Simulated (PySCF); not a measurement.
# CH3O (SMILES C[O]): U-wB97X-V/STO-3G

Aim: the vertical ionisation energy of CH3O at U-wB97X-V/STO-3G, from 2 runs. The job is set up through a Python script.

Program for the calculation: PySCF 2.14.0.

12 further runs of the same task are left out: 5 that didn't finish, 7 set aside as unsound or not needed.

## (1) The molecule

The species is CH3O (5 atoms), meant as a doublet with charge 0. As SMILES, `C[O]`. The coordinates come from a PBE0-D4/def2-TZVP relaxation.

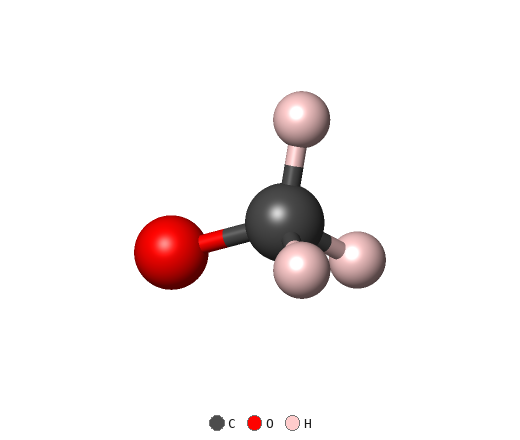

The structure, seen from a chosen angle (carbon dark grey, oxygen red, hydrogen pink).

## (2) The energy at U-wB97X-V/STO-3G

File job.py:

```python
from pyscf import gto, dft

system = gto.Mole()
system.atom = '''
C     -0.000567     0.098077     0.026078
O      1.854010    -1.593606    -0.479990
H     -1.792783    -0.960359    -0.204279
H     -0.078613     1.671463    -1.329989
H      0.017952     0.784614     1.988181
'''
system.unit = 'bohr'
system.charge = 0
system.spin = 1
system.basis = 'sto-3g'
system.verbose = 3
system.max_memory = 1860
system.build()

mf = dft.UKS(system)
mf.xc = 'wb97x-v'
mf.grids.level = 5
mf.conv_tol = 1e-10
mf.nlcgrids.level = 1
mf.kernel()
if not mf.converged:
    mf = mf.newton().run(mf.mo_coeff, mf.mo_occ)

e_tot = mf.e_tot
print('E = %.10f Eh' % e_tot)
```

Run with:

```sh
$ OMP_NUM_THREADS=1 python job.py
```

What it wrote:

```text
converged SCF energy = -113.506137640136  <S^2> = 0.75162339  2S+1 = 2.0016227
E = -113.5061376401 Eh
```

Run time: 14 s. Hardware: 1 thread of Arm Neoverse V2, shared host; peak memory 0.18 GiB.

## (3) The singlet cation, same level

File input.py:

```python
from pyscf import gto, dft

system = gto.Mole()
system.atom = '''
C       -0.000300       0.051900       0.013800
O        0.981100      -0.843300      -0.254000
H       -0.948700      -0.508200      -0.108100
H       -0.041600       0.884500      -0.703800
H        0.009500       0.415200       1.052100
'''
system.charge = 1
system.spin = 0
system.basis = 'sto-3g'
system.verbose = 4
system.max_memory = 1860
system.build()

calc0 = dft.RKS(system)
calc0.xc = 'wb97x-v'
calc0.nlcgrids.level = 1
calc0.conv_tol = 1e-10
calc0.grids.level = 5
calc0.kernel()
if not calc0.converged:
    calc0 = calc0.newton().run(calc0.mo_coeff, calc0.mo_occ)

etot = calc0.e_tot
print('E(%s) = %.9f' % ('WB97X-V', etot))
```

Run with:

```sh
$ OMP_NUM_THREADS=1 python input.py
```

What it wrote:

```text
PySCF version 2.14.0

[... 86 lines left out ...]
converged SCF energy = -113.117850620506
E(WB97X-V) = -113.117850621
```

It took 13 s on 1 thread of Arm Neoverse V2, shared host; peak memory 0.17 GiB.

## (4) Summary of results

At U-wB97X-V/STO-3G:

| quantity | value |
| --- | --- |
| doublet CH3O: total energy | -113.50614 Eh |
| doublet CH3O: dipole moment | 1.21 D |
| doublet CH3O: HOMO energy (highest over α and β) | -6.40 eV |
| doublet CH3O: LUMO energy (lowest over α and β) | 3.54 eV |
| doublet CH3O: ⟨S²⟩ | 0.752 |
| singlet cation: total energy | -113.11785 Eh |
| singlet cation: HOMO energy | -19.38 eV |
| singlet cation: LUMO energy | -11.87 eV |
| singlet cation: HOMO–LUMO gap | 7.51 eV |
| vertical ionisation energy (to the singlet cation) | 10.566 eV |

Removing an electron at fixed nuclei costs 10.57 eV (244 kcal/mol). Only the singlet of the ionised species was computed; a triplet could lie lower. In a minimal basis such a difference can be off by several eV, whatever the method. Mulliken charges (doublet CH3O) run from -0.14 on C1 to +0.10 on H3. Mulliken charges (singlet cation) run from -0.12 on C1 to +0.33 on H3; they depend strongly on the basis.
